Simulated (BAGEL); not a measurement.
# C2H6AlCl (dimethylaluminum chloride): HF/6-31G(d) (density fitting with qzvpp-jkfit, spherical functions)

Aim: the vertical ionisation energy of C2H6AlCl (dimethylaluminum chloride) at HF/6-31G* (density fitting with qzvpp-jkfit, spherical functions), from 2 runs. 

Program for the calculation: BAGEL 1.2.2.

8 further runs of the same task are left out: 6 that didn't finish, 2 set aside as unsound or not needed.

## Step 1: The structure to begin with

C2H6AlCl: 10 atoms, total charge 0, spin state singlet. SMILES: `[CH3][Al]([CH3])[Cl]`. The coordinates come from a PBE0-D4/def2-TZVP relaxation.

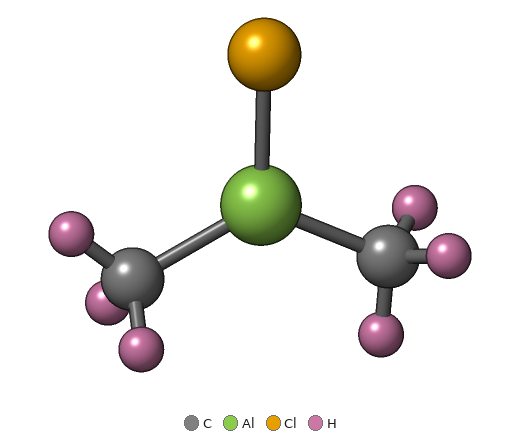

The structure, seen from a chosen angle (carbon grey, aluminium green, chlorine amber, hydrogen pink).

## Step 2: The energy at HF/6-31G(d) (density fitting with qzvpp-jkfit, spherical functions)

Input file calc.json:

```json
{ "bagel" : [

{
  "title" : "molecule",
  "basis" : "6-31gs.json",
  "df_basis" : "qzvpp-jkfit",
  "angstrom" : true,
  "geometry" : [
    { "atom" : "C", "xyz" : [      -0.517700,       1.358200,      -0.989200 ] },
    { "atom" : "Al", "xyz" : [      -0.252300,      -0.446600,      -0.322400 ] },
    { "atom" : "C", "xyz" : [       0.742200,      -0.932200,       1.273500 ] },
    { "atom" : "Cl", "xyz" : [      -1.112300,      -2.038200,      -1.415400 ] },
    { "atom" : "H", "xyz" : [      -1.121400,       1.383800,      -1.898300 ] },
    { "atom" : "H", "xyz" : [      -1.010200,       1.981400,      -0.235400 ] },
    { "atom" : "H", "xyz" : [       0.443800,       1.835600,      -1.206000 ] },
    { "atom" : "H", "xyz" : [       0.102400,      -1.471200,       1.979300 ] },
    { "atom" : "H", "xyz" : [       1.158700,      -0.063300,       1.788800 ] },
    { "atom" : "H", "xyz" : [       1.566900,      -1.607500,       1.025200 ] }
  ]
},

{ "title" : "hf" },

{ "title" : "print", "file" : "orbitals.molden", "orbitals" : true }

]}
```

The basis set 6-31G* is read from a file made from the Basis Set Exchange's data (not shown).

Command:

```
$ BAGEL_NUM_THREADS=1 BAGEL calc.json > calc.out
```

Output:

```text
* using 1 threads per process

  ===============================================================
  ===============================================================

  *** Geometry ***

  { "atom" : "C", "xyz" : [     -0.978311,      2.566626,     -1.869317 ] },
  { "atom" : "Al", "xyz" : [     -0.476778,     -0.843952,     -0.609248 ] },
  { "atom" : "C", "xyz" : [      1.402555,     -1.761603,      2.406566 ] },
  { "atom" : "Cl", "xyz" : [     -2.101942,     -3.851640,     -2.674718 ] },
  { "atom" : "H", "xyz" : [     -2.119139,      2.615003,     -3.587267 ] },
  { "atom" : "H", "xyz" : [     -1.909001,      3.744303,     -0.444842 ] },
  { "atom" : "H", "xyz" : [      0.838660,      3.468781,     -2.279010 ] },
  { "atom" : "H", "xyz" : [      0.193508,     -2.780165,      3.740335 ] },
  { "atom" : "H", "xyz" : [      2.189626,     -0.119620,      3.380342 ] },
  { "atom" : "H", "xyz" : [      2.961012,     -3.037735,      1.937347 ] },

  Number of auxiliary basis functions:      514

  Since a DF basis is specified, we compute 2- and 3-index integrals:
    o Being stored without compression. Storage requirement is 0.024 GB

  Number of basis functions:       76
  Number of electrons      :       48

    * METHOD: MOLECULE                             0.20

  *** RHF ***

  === Nuclear Repulsion ===
   189.7622432949

      * DIIS with orbital gradients will be used.

  === RHF iteration (6-31gs.json) ===
      0       -780.57837763          0.01443818           0.05
      1       -780.68433751          0.00527543           0.05
      2       -780.69933558          0.00115570           0.05
      3       -780.70025452          0.00013841           0.05
      4       -780.70027394          0.00004007           0.05
      5       -780.70027581          0.00000638           0.05
      6       -780.70027585          0.00000188           0.05
      7       -780.70027586          0.00000049           0.05
      8       -780.70027586          0.00000010           0.05
      9       -780.70027586          0.00000003           0.05
     10       -780.70027586          0.00000001           0.05
     11       -780.70027586          0.00000000           0.05
    * SCF iteration converged.

    * Permanent dipole moment:
           (   -0.400460,    -0.737694,    -0.509347) a.u.

    * METHOD: HF                                   0.73

    * METHOD: PRINT                                0.01

  ===============================================================
```

Wall time 1.1 s (1 thread of Intel Xeon 6975P-C (Granite Rapids), shared host); peak memory 0.12 GiB.

## Step 3: The doublet cation at the same level

Input file job.json:

```json
{ "bagel" : [

{
  "title" : "molecule",
  "basis" : "6-31gs.json",
  "df_basis" : "qzvpp-jkfit",
  "angstrom" : true,
  "geometry" : [
    { "atom" : "C", "xyz" : [   -0.517700,    1.358200,   -0.989200 ] },
    { "atom" : "Al", "xyz" : [   -0.252300,   -0.446600,   -0.322400 ] },
    { "atom" : "C", "xyz" : [    0.742200,   -0.932200,    1.273500 ] },
    { "atom" : "Cl", "xyz" : [   -1.112300,   -2.038200,   -1.415400 ] },
    { "atom" : "H", "xyz" : [   -1.121400,    1.383800,   -1.898300 ] },
    { "atom" : "H", "xyz" : [   -1.010200,    1.981400,   -0.235400 ] },
    { "atom" : "H", "xyz" : [    0.443800,    1.835600,   -1.206000 ] },
    { "atom" : "H", "xyz" : [    0.102400,   -1.471200,    1.979300 ] },
    { "atom" : "H", "xyz" : [    1.158700,   -0.063300,    1.788800 ] },
    { "atom" : "H", "xyz" : [    1.566900,   -1.607500,    1.025200 ] }
  ]
},
{
  "title" : "uhf",
  "charge" : 1,
  "nopen" : 1
},
{
  "title" : "print",
  "file" : "orbitals.molden",
  "orbitals" : true
}

]}
```

The basis set 6-31G* is read from a file made from the Basis Set Exchange's data (not shown).

Command:

```
$ BAGEL_NUM_THREADS=1 BAGEL job.json > job.out
```

Output:

```text
* using 1 threads per process

  ===============================================================
  ===============================================================

  *** Geometry ***

  { "atom" : "C", "xyz" : [     -0.978311,      2.566626,     -1.869317 ] },
  { "atom" : "Al", "xyz" : [     -0.476778,     -0.843952,     -0.609248 ] },
  { "atom" : "C", "xyz" : [      1.402555,     -1.761603,      2.406566 ] },
  { "atom" : "Cl", "xyz" : [     -2.101942,     -3.851640,     -2.674718 ] },
  { "atom" : "H", "xyz" : [     -2.119139,      2.615003,     -3.587267 ] },
  { "atom" : "H", "xyz" : [     -1.909001,      3.744303,     -0.444842 ] },
  { "atom" : "H", "xyz" : [      0.838660,      3.468781,     -2.279010 ] },
  { "atom" : "H", "xyz" : [      0.193508,     -2.780165,      3.740335 ] },
  { "atom" : "H", "xyz" : [      2.189626,     -0.119620,      3.380342 ] },
  { "atom" : "H", "xyz" : [      2.961012,     -3.037735,      1.937347 ] },

  Number of auxiliary basis functions:      514

  Since a DF basis is specified, we compute 2- and 3-index integrals:
    o Being stored without compression. Storage requirement is 0.024 GB

  Number of basis functions:       76
  Number of electrons      :       48

    * METHOD: MOLECULE                             0.24

  *** Open-shell HF ***

  === Nuclear Repulsion ===
   189.7622432949

      * DIIS with orbital gradients will be used.

  === UHF iteration (6-31gs.json) ===
      0       -780.24819306          0.02107290           0.10
      1       -780.33377701          0.00687263           0.10
      2       -780.34350037          0.00232261           0.10
      3       -780.34530206          0.00080370           0.10
      4       -780.34596711          0.00027504           0.10
      5       -780.34613625          0.00015067           0.10
      6       -780.34620129          0.00004788           0.10
      7       -780.34620779          0.00002434           0.10
      8       -780.34620976          0.00001076           0.10
      9       -780.34621003          0.00000717           0.10
     10       -780.34621011          0.00000642           0.10
     11       -780.34621017          0.00000587           0.10
     12       -780.34621033          0.00000485           0.10
     13       -780.34621047          0.00000335           0.10
     14       -780.34621055          0.00000203           0.10
     15       -780.34621058          0.00000121           0.10
     16       -780.34621059          0.00000052           0.10
     17       -780.34621059          0.00000025           0.10
     18       -780.34621059          0.00000013           0.10
     19       -780.34621059          0.00000007           0.10
     20       -780.34621059          0.00000004           0.10
     21       -780.34621059          0.00000003           0.10
     22       -780.34621059          0.00000002           0.09
     23       -780.34621059          0.00000001           0.09
     24       -780.34621059          0.00000001           0.10
    * SCF iteration converged.

    * S^2 (UHF) is 0.8222

    * Permanent dipole moment:
           (   -1.072692,    -1.913595,    -1.372561) a.u.

    * METHOD: UHF                                  2.59

    * METHOD: PRINT                                0.01

  ===============================================================
```

It took 3 s on 1 thread of Intel Xeon 6975P-C (Granite Rapids), shared host; peak memory 0.12 GiB.

## Step 4: Summary of results

At HF/6-31G* (density fitting with qzvpp-jkfit, spherical functions):

| quantity | value |
| --- | --- |
| singlet C2H6AlCl: total energy | -780.70028 Eh |
| singlet C2H6AlCl: dipole moment | 2.50 D |
| singlet C2H6AlCl: HOMO energy | -10.93 eV |
| singlet C2H6AlCl: LUMO energy | 2.11 eV |
| singlet C2H6AlCl: HOMO–LUMO gap | 13.04 eV |
| doublet cation: total energy | -780.34621 Eh |
| doublet cation: ⟨S²⟩ | 0.822 |
| vertical ionisation energy (to the doublet cation) | 9.635 eV |

The vertical ionisation energy comes to 9.63 eV (930 kJ/mol). −ε(HOMO) before ionisation, 10.93 eV, is 1.29 eV above this ionisation energy.
